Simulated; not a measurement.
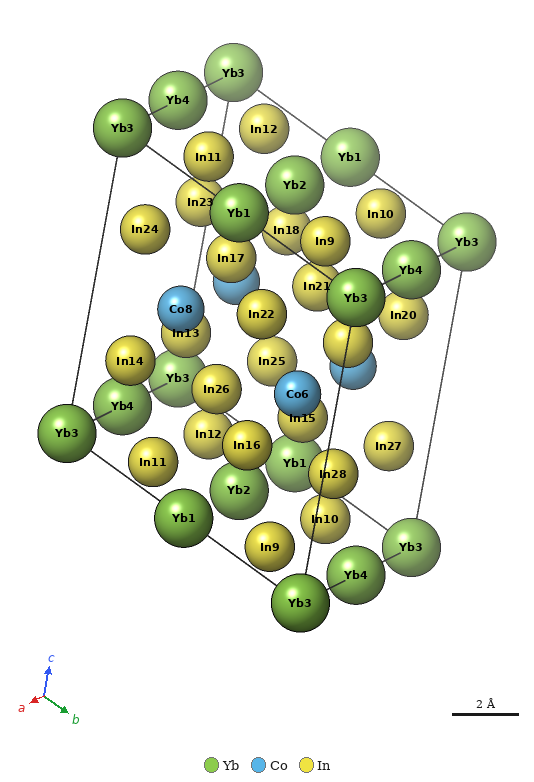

Fig. 1: The input geometry (spheres-only view of the cell of the calculation, seen slightly off an axis; atoms are numbered from 1 in the order of the input). An atom can appear more than once, as a periodic image.

## YbIn5Co: single-point calculation (part 1 of 2)

The run: single-point calculation of YbIn5Co (P4/mmm, 28 atoms in the cell). Method and program: DFT r2SCAN, scalar-relativistic, plane waves, PAW, no spin polarisation.

The structure was built on a prototype by a generator; it need not be a known phase. It belongs to a series of runs on one base structure; here: all 4 sites taken by Yb. Figures and captions count atoms from 1; the log counts them from 0 in places.

Input file
```yaml
crystal:
  lattice:
    - [0.0, 9.0730800245, 0.0]
    - [-9.0730800245, 0.0, 0.0]
    - [4.5365400122, -4.5365400122, 7.4502136895]
  atoms:
    - { symbol: Yb, position: [0.0, 0.5, 0.0] }
    - { symbol: Yb, position: [0.5, 0.5, 0.0] }
    - { symbol: Yb, position: [0.0, 0.0, 0.0] }
    - { symbol: Yb, position: [0.5, 0.0, 0.0] }
    - { symbol: Co, position: [0.25, 0.75, 0.5] }
    - { symbol: Co, position: [0.75, 0.75, 0.5] }
    - { symbol: Co, position: [0.25, 0.25, 0.5] }
    - { symbol: Co, position: [0.75, 0.25, 0.5] }
    - { symbol: In, position: [0.75, 0.75, 0.0] }
    - { symbol: In, position: [0.25, 0.75, 0.0] }
    - { symbol: In, position: [0.75, 0.25, 0.0] }
    - { symbol: In, position: [0.25, 0.25, 0.0] }
    - { symbol: In, position: [0.4029638749, 0.1529638749, 0.3059277498] }
    - { symbol: In, position: [0.9029638749, 0.1529638749, 0.3059277498] }
    - { symbol: In, position: [0.4029638749, 0.6529638749, 0.3059277498] }
    - { symbol: In, position: [0.9029638749, 0.6529638749, 0.3059277498] }
    - { symbol: In, position: [0.5970361251, 0.3470361251, 0.6940722502] }
    - { symbol: In, position: [0.0970361251, 0.3470361251, 0.6940722502] }
    - { symbol: In, position: [0.5970361251, 0.8470361251, 0.6940722502] }
    - { symbol: In, position: [0.0970361251, 0.8470361251, 0.6940722502] }
    - { symbol: In, position: [0.3470361251, 0.5970361251, 0.6940722502] }
    - { symbol: In, position: [0.8470361251, 0.5970361251, 0.6940722502] }
    - { symbol: In, position: [0.3470361251, 0.0970361251, 0.6940722502] }
    - { symbol: In, position: [0.8470361251, 0.0970361251, 0.6940722502] }
    - { symbol: In, position: [0.1529638749, 0.4029638749, 0.3059277498] }
    - { symbol: In, position: [0.6529638749, 0.4029638749, 0.3059277498] }
    - { symbol: In, position: [0.1529638749, 0.9029638749, 0.3059277498] }
    - { symbol: In, position: [0.6529638749, 0.9029638749, 0.3059277498] }
basis:
  ecutwfc: 500
kpoints:
  mp_grid: { grid: [4, 4, 4] }
hamiltonian:
  xc: r2scan
scf:
  occupations: { method: gaussian, width: 0.05 }
output:
  forces: true
  stress: true
  eigenvalues: true
```

Launched with:
```bash
dft run input.yaml --threads 8 --pin off --max-ram 14336MiB --backend cpu --events-out ev --progress --plain --runs-dir out
```

Output
```
Engine: dft, aarch64-unknown-linux-gnu
Pseudopotentials: kind: paw
Pseudopotential: Yb, paw, valence charge 24, recommended cutoff 500 eV (meta_gga), Yb.paw
Pseudopotential: Co, paw, valence charge 17, recommended cutoff 500 eV (meta_gga), Co.paw
Pseudopotential: In, paw, valence charge 13, recommended cutoff 500 eV (meta_gga), In.paw
Functional definition: r2SCAN
  parameter k0 = 0.174
  parameter k1 = 0.065
  parameter a1 = 4.9479
  exchange = r2scan_x(k0 = k0, k1 = k1, a1 = a1)
  correlation = r2scan_c
Crystal: 28 atoms, lattice volume = 613.307 Å³
Basis set: ecut = 500 eV, 15567 PW (Γ), exchange–correlation on 288×288×288 points (64 copies of the dense FFT grid, shifted against one another)
Bands: 255, of which v1, the nominal top of the filled ones, is band 212 counted from 1 (211 counted from 0)
Symmetry: 64 space group operations
Space group: P4/mmm (ITA 123), of the structure as read, at distance tolerance 8.5e-5 Å
k-points: 13 of 64
Non-local potential: Yb, projectors of the file, l = 0: 3, l = 1: 2, l = 2: 2, l = 3: 3
Non-local potential: Co, projectors of the file, l = 0: 3, l = 1: 2, l = 2: 3, l = 3: 1
Non-local potential: In, projectors of the file, l = 0: 2, l = 1: 2, l = 2: 2, l = 3: 2
PAW form: soft (Blöchl's): semilocal exchange-correlation on the pseudo side does not see the compensation charge
PAW frozen core: Yb, regenerated for the run's functional (the file was generated under x = pbe(κ = 0.804, μ = 0.2195149727645171), c = pbe(β = 0.06672455060314922))
PAW frozen core: Co, regenerated for the run's functional (the file was generated under x = pbe(κ = 0.804, μ = 0.2195149727645171), c = pbe(β = 0.06672455060314922))
PAW frozen core: In, regenerated for the run's functional (the file was generated under x = pbe(κ = 0.804, μ = 0.2195149727645171), c = pbe(β = 0.06672455060314922))
PAW one-centre angular grid: Yb, 2702 points (default); XC on 160 Gauss nodes
PAW one-centre angular grid: Co, 590 points (default); XC on 160 Gauss nodes
PAW one-centre angular grid: In, 590 points (default); XC on 289 of its mesh's 2783 points in the sphere
Initial density: superposition of atomic densities (neutral atoms: chi_scale 0, normalization atom), corrected by the library's trained network
Initial wavefunctions: pseudopotential atomic-orbital guess
Functional: x = r2scan, c = r2scan; τ floored in thin density (d = 2e-4 eV/Å³)
SCF iter   1: F=—  HF=-187993.755860 eV  |F-HF|=—  |Δ(HF+E_count)|=         —  Δρ=2.56e-2  dr2=3.63e0  dr2_τ=2.71e-1  ethr=1.77e-3  ⟨swp⟩=6.6  Hψ=14549  notcnv=0  defer=90
preconditioner: auto → Kerker (q_TF=auto, 2.566 Å⁻¹)  [metal: Δε(μ)=0.036 eV  Ē_g=13.702 eV  σ=0.050 eV  W_gap=0.36  n_scr=170 (ndim 8)  ℏωp=29.4 eV  f_vac=0.010  D(μ)=12.80/eV (n_scr^D=60)]
SCF iter   2: F=—  HF=-188004.205643 eV  |F-HF|=—  |Δ(HF+E_count)|=    1.04e1  Δρ=2.83e-1  dr2=5.41e2  dr2_τ=2.53e-1  ethr=8.56e-4  ⟨swp⟩=5.0  Hψ=7587  notcnv=0  defer=426  recentre
SCF iter   3: F=—  HF=-187994.127788 eV  |F-HF|=—  |Δ(HF+E_count)|=    1.01e1  Δρ=2.08e-2  dr2=2.51e0  dr2_τ=5.19e-2  ethr=8.56e-4  ⟨swp⟩=5.5  Hψ=8058  notcnv=0  defer=380
SCF iter   4: F=—  HF=-187993.934528 eV  |F-HF|=—  |Δ(HF+E_count)|=   1.93e-1  Δρ=1.58e-2  dr2=1.49e0  dr2_τ=5.78e-3  ethr=5.91e-4  ⟨swp⟩=2.0  Hψ=3909  notcnv=0  defer=439
SCF iter   5: F=—  HF=-187993.758660 eV  |F-HF|=—  |Δ(HF+E_count)|=   1.76e-1  Δρ=6.27e-3  dr2=2.72e-1  dr2_τ=9.60e-4  ethr=3.51e-4  ⟨swp⟩=2.9  Hψ=4298  notcnv=0  defer=446
SCF iter   6: F=—  HF=-187993.736769 eV  |F-HF|=—  |Δ(HF+E_count)|=   2.19e-2  Δρ=1.50e-3  dr2=1.33e-2  dr2_τ=2.42e-4  ethr=6.42e-5  ⟨swp⟩=2.0  Hψ=6668  notcnv=0  defer=463
SCF iter   7: F=—  HF=-187993.739758 eV  |F-HF|=—  |Δ(HF+E_count)|=   2.99e-3  Δρ=2.06e-3  dr2=2.86e-2  dr2_τ=7.70e-5  ethr=3.15e-6  ⟨swp⟩=2.8  Hψ=5752  notcnv=0  defer=463
SCF iter   8: F=—  HF=-187993.737465 eV  |F-HF|=—  |Δ(HF+E_count)|=   2.29e-3  Δρ=9.59e-4  dr2=5.93e-3  dr2_τ=1.43e-5  ethr=3.15e-6  ⟨swp⟩=2.0  Hψ=3542  notcnv=0  defer=463
SCF iter   9: F=—  HF=-187993.737324 eV  |F-HF|=—  |Δ(HF+E_count)|=   1.41e-4  Δρ=7.00e-4  dr2=3.33e-3  dr2_τ=3.27e-5  ethr=1.40e-6  ⟨swp⟩=1.1  Hψ=2856  notcnv=0  defer=463
SCF iter  10: F=—  HF=-187993.737177 eV  |F-HF|=—  |Δ(HF+E_count)|=   1.47e-4  Δρ=1.43e-4  dr2=1.13e-4  dr2_τ=9.14e-7  ethr=7.85e-7  ⟨swp⟩=1.8  Hψ=3754  notcnv=0  defer=463
SCF iter  11: F=—  HF=-187993.737183 eV  |F-HF|=—  |Δ(HF+E_count)|=   6.61e-6  Δρ=1.42e-4  dr2=1.24e-4  dr2_τ=1.55e-7  ethr=2.67e-8  ⟨swp⟩=2.0  Hψ=5606  notcnv=0  defer=463
SCF iter  12: F=—  HF=-187993.737187 eV  |F-HF|=—  |Δ(HF+E_count)|=   4.25e-6  Δρ=1.27e-4  dr2=9.19e-5  dr2_τ=7.36e-7  ethr=2.67e-8  ⟨swp⟩=2.0  Hψ=3489  notcnv=0  defer=463
SCF iter  13: F=—  HF=-187993.736846 eV  |F-HF|=—  |Δ(HF+E_count)|=   3.42e-4  Δρ=1.73e-5  dr2=2.21e-6  dr2_τ=5.85e-9  ethr=2.17e-8  ⟨swp⟩=2.0  Hψ=3336  notcnv=0  defer=463
SCF iter  14: F=—  HF=-187993.736846 eV  |F-HF|=—  |Δ(HF+E_count)|=   2.22e-7  Δρ=2.46e-5  dr2=3.63e-6  dr2_τ=7.06e-9  ethr=5.22e-10  ⟨swp⟩=2.0  Hψ=4265  notcnv=0  defer=463
SCF iter  15: F=—  HF=-187993.736846 eV  |F-HF|=—  |Δ(HF+E_count)|=   2.23e-7  Δρ=1.05e-5  dr2=5.30e-7  dr2_τ=5.09e-9  ethr=5.22e-10  ⟨swp⟩=2.0  Hψ=4363  notcnv=0  defer=463
SCF iter  16: F=—  HF=-187993.736846 eV  |F-HF|=—  |Δ(HF+E_count)|=   1.06e-8  Δρ=4.81e-6  dr2=1.29e-7  dr2_τ=2.95e-9  ethr=1.25e-10  ⟨swp⟩=1.8  Hψ=3463  notcnv=0  defer=463
SCF iter  17: F=-187993.736846 eV  HF=-187993.736846 eV  |F-HF|=3.03e-9  |Δ(HF+E_count)|=  9.90e-10  Δρ=8.63e-7  dr2=3.81e-9  dr2_τ=4.65e-11  ethr=2.36e-11  ⟨swp⟩=12.3  Hψ=19460  notcnv=0
SCF 1 converged in 17 iterations: F = -187993.736846 eV  dr2 = 3.81e-9
  greatest PAW one-centre occupation: 1.003 electrons in one spin orbital (limit 2), on the Co atom at site 7 (counted from 0), in its partial waves of l = 1
```

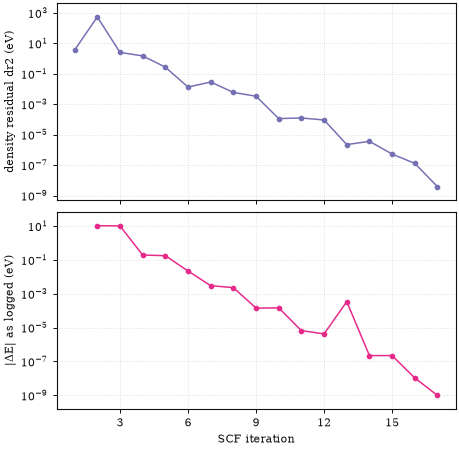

Fig. 2: Convergence of the self-consistent field: density residual dr2 and size of the energy change against the SCF iteration. The residual falls unevenly and jumps up by a factor of two or more 2 times on the way down.

```
SCF converged after 17 iterations
Free energy (F): -187993.736846 eV
Harris-Foulkes:  -187993.736846 eV  (|F-HF|=3.03e-9)
Internal energy: -187993.711369 eV  (E = F + TS)
E sigma→0 (E₀):  -187993.724107 eV
Entropy (-TS):   -0.025477 eV (-0.910 meV/atom)
Fermi energy:    12.629446 eV
--- Per-component energies (eV) ---
  E_band       = -1227.805024
  E_kinetic    = 8133.849682
  E_local      = -60328.626725  (includes V_loc(G=0)·N_el)
  E_nonlocal   = 11333.578925
  E_hartree    = 25574.225468
  E_xc         = -5314.322730
  E_vxc        = -4006.010156  (∫ρ·V_xc dr)
  E_paw        = -119215.280474  (= ΣΔE_a)
  E_vpaw       = -7777.124104  (= ΣTr[D̂ρ^β])
  E_aug_tail   = 0.000293  (compensation charges beyond the density's cutoff)
  E_vtau       = 268.078168  (kinetic-family band-sum trace: ∫τ·v_τ [+ j·A + Jᵃ·Aᵃ] dr)
  E_ewald      = -48198.662726
  E_core_change = 21.526917  (= ΣΔE_core)
  E_smearing   = -0.025477  (= −TS)
  E_closure    = -0.000000  (closes the sum)
  Σ components = -187993.736846   (vs F -187993.736846, Δ=0.00e0)
--- Forces (eV/Å), atoms counted from 1 ---
  atom   1  Yb    -0.00000000     0.00000000    -0.00000000
  atom   2  Yb     0.00000000     0.00000000    -0.00000000
  atom   3  Yb     0.00000000    -0.00000000     0.00000000
  atom   4  Yb    -0.00000000    -0.00000000     0.00000000
  atom   5  Co     0.00000000    -0.00000000     0.00000000
  atom   6  Co    -0.00000000     0.00000000     0.00000000
  atom   7  Co     0.00000000    -0.00000000     0.00000000
  atom   8  Co    -0.00000000    -0.00000000     0.00000000
  atom   9  In     0.00000000    -0.00000000     0.00000000
  atom  10  In     0.00000000    -0.00000000    -0.00000000
  atom  11  In     0.00000000     0.00000000     0.00000000
  atom  12  In     0.00000000     0.00000000     0.00000000
  atom  13  In    -0.00000000     0.00000000     0.01561176
  atom  14  In    -0.00000000     0.00000000     0.01561176
  atom  15  In    -0.00000000     0.00000000     0.01561176
  atom  16  In    -0.00000000     0.00000000     0.01561176
  atom  17  In     0.00000000    -0.00000000    -0.01561176
  atom  18  In     0.00000000    -0.00000000    -0.01561176
  atom  19  In     0.00000000    -0.00000000    -0.01561176
  atom  20  In     0.00000000    -0.00000000    -0.01561176
  atom  21  In     0.00000000    -0.00000000    -0.01561176
  atom  22  In     0.00000000    -0.00000000    -0.01561176
  atom  23  In     0.00000000    -0.00000000    -0.01561176
  atom  24  In     0.00000000    -0.00000000    -0.01561176
  atom  25  In    -0.00000000     0.00000000     0.01561176
  atom  26  In    -0.00000000     0.00000000     0.01561176
  atom  27  In    -0.00000000     0.00000000     0.01561176
  atom  28  In    -0.00000000     0.00000000     0.01561176
  max |Σ_I F_I| component: 5.03e-17 eV/Å
--- Stress (GPa, compression-positive) ---
        0.041519       0.000000       0.000000
        0.000000       0.041519      -0.000000
        0.000000      -0.000000      -0.112521
  P = ⅓ Tr σ = -0.0098 GPa (-0.098 kbar)
--- Band table (eV; the first three rows and the last of 13) ---
  k-point 0: bands = ["-84.9834", "-84.9834", "-84.9834", "-84.9834", "-46.8751", "-46.8751", "-46.8751", "-46.8751", "-46.8750", "-46.8750", "-46.8750", "-46.8750", "-46.8169", "-46.8169", "-46.8169", "-46.8168", "-40.3735", "-40.3732", "-40.3732", "-40.3729", "-12.1442", "-12.1442", "-12.1369", "-12.1369", "-12.1335", "-12.1312", "-12.1312", "-12.1281", "-12.1131", "-12.1131", "-12.1112", "-12.1112", "-2.7865", "-2.7252", "-2.6863", "-2.6863", "-2.6560", "-2.6547", "-2.6546", "-2.6546",
      "-2.6545", "-2.6199", "-2.6199", "-2.6152", "-2.6150", "-2.6150", "-2.6056", "-2.5804", "-2.5804", "-2.5567", "-2.5567", "-2.5404", "-2.5261", "-2.5261", "-2.5201", "-2.5201", "-2.5000", "-2.5000", "-2.4837", "-2.4837", "-2.4769", "-2.4535", "-2.4535", "-2.4236", "-2.4236", "-2.4229", "-2.4229", "-2.4115", "-2.4115", "-2.4086", "-2.4086", "-2.3947", "-2.3947", "-2.3759", "-2.3735", "-2.3735", "-2.3683", "-2.3683", "-2.3568", "-2.3568",
      "-2.3536", "-2.3536", "-2.3508", "-2.3508", "-2.3500", "-2.3500", "-2.3460", "-2.3389", "-2.3286", "-2.3276", "-2.3068", "-2.3010", "-2.3008", "-2.2977", "-2.2977", "-2.2965", "-2.2965", "-2.2957", "-2.2792", "-2.2792", "-2.2742", "-2.2742", "-2.2491", "-2.2491", "-2.2474", "-2.2474", "-2.2392", "-2.2392", "-2.2344", "-2.2344", "-2.2139", "-2.2139", "-2.1959", "-2.1959", "-2.1933", "-2.1872", "-2.1587", "-2.1481", "-2.1481", "-2.1458",
      "-2.1370", "-2.1369", "-2.1369", "-2.0590", "-2.0590", "-2.0564", "-2.0564", "-1.9989", "-1.9846", "-1.9737", "-1.9585", "-1.9585", "2.5789", "5.1261", "5.1261", "5.2947", "5.2947", "5.3611", "5.3611", "5.5073", "6.0977", "6.1786", "6.1786", "6.4083", "6.4083", "6.4253", "7.6544", "8.3928", "8.3928", "8.9294", "9.9356", "10.2030", "10.2030", "10.3177", "10.3177", "10.3608", "10.5093", "10.7471", "10.7471", "10.7475",
      "10.7475", "10.7544", "10.7544", "10.9802", "10.9802", "11.2157", "11.2157", "11.2320", "11.3291", "11.3291", "11.5557", "11.5557", "11.5906", "11.6236", "11.6236", "11.6256", "11.7032", "11.7185", "11.9502", "12.1219", "12.1219", "12.1457", "12.1457", "12.1502", "12.1502", "12.1690", "12.1690", "12.1812", "12.1812", "12.1835", "12.1835", "12.1934", "12.2027", "12.2027", "12.2054", "12.2087", "12.2087", "12.2223", "12.2223", "12.2317",
      "12.2317", "12.2449", "12.2544", "12.2544", "12.2562", "12.2643", "12.2643", "12.2652", "12.2666", "12.2666", "12.6454", "12.6454", "12.9862", "13.0653", "13.2042", "13.2042", "13.2827", "13.2827", "13.7519", "13.7519", "14.0488", "14.3081", "14.4182", "14.6082", "14.6082", "14.8618", "14.9519", "14.9519", "15.0947", "15.0947", "15.4111", "15.4111", "15.4226", "15.4226", "15.7002", "15.7002", "16.0235", "16.3101", "16.3101", "16.4189",
      "17.2424", "17.2424", "17.3029", "17.3188", "17.3188", "17.3905", "17.3906", "17.4116", "17.6105", "17.6732", "17.7920", "17.7920", "18.2519", "18.2519", "18.5522"]
```

The r2SCAN single point behind this (28 atoms in its input) took 66 s of wall time on 8 threads of Arm Neoverse V1, with a peak memory of 9.2 GiB. The host was shared, and the program was a development build.
